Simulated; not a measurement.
## Single-point calculation, with input and output: SiNH5S2O

- system: SiNH5S2O
- method: RKS PBE0-d3bjatm/6-311G**

The geometry comes from this level: PBE0-D4/def2-TZVP.

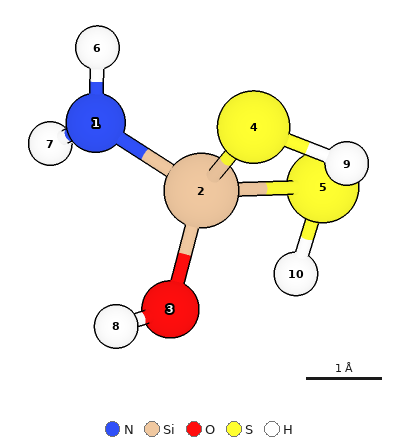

Figure 1. The input geometry (ball-and-stick view, seen at a tilt; atoms are numbered from 1 in the order of the input).

### Input file
```yaml
crystal:
  periodic: [false, false, false]
  atoms:
    - {symbol: N, position_ang: [-1.474879, -0.406847, -0.486557]}
    - {symbol: Si, position_ang: [0.075117, -0.000491, 0.096924]}
    - {symbol: O, position_ang: [1.164315, -0.978734, -0.642875]}
    - {symbol: S, position_ang: [-0.160100, -0.222070, 2.200464]}
    - {symbol: S, position_ang: [0.867537, 1.951895, -0.256696]}
    - {symbol: H, position_ang: [-2.290379, -0.017439, -0.040568]}
    - {symbol: H, position_ang: [-1.615454, -0.501883, -1.480513]}
    - {symbol: H, position_ang: [0.977841, -1.918905, -0.585314]}
    - {symbol: H, position_ang: [0.927731, 0.508279, 2.493585]}
    - {symbol: H, position_ang: [1.611471, 1.535194, -1.295550]}
basis:
  gaussian: {orbitals: "6-311G**"}
hamiltonian: {xc: {name: PBE0}, dispersion: d3bjatm}
output: {forces: true}
```

Hardware: 4 threads of Arm Neoverse V1, 23 GiB of memory available, shared host.

Launched with:
```bash
dft run in.yaml --threads 4 --pin off --events-out ev --progress --plain --max-ram 10444MiB
```

### The program's output
```
Error: [file] can't be read: No such file or directory (os error 2)
```

### What the run reported

- outcome: refused by the program

### What went wrong

This input holds a deliberate fault: basis. The program refused the input: “[file] can't be read: No such file or directory (os error 2)”

The run behind this (10 atoms in its input) lasted 0.05 s of wall time on 4 threads of Arm Neoverse V1. The machine was shared, so the time is rough. The program was a development build.
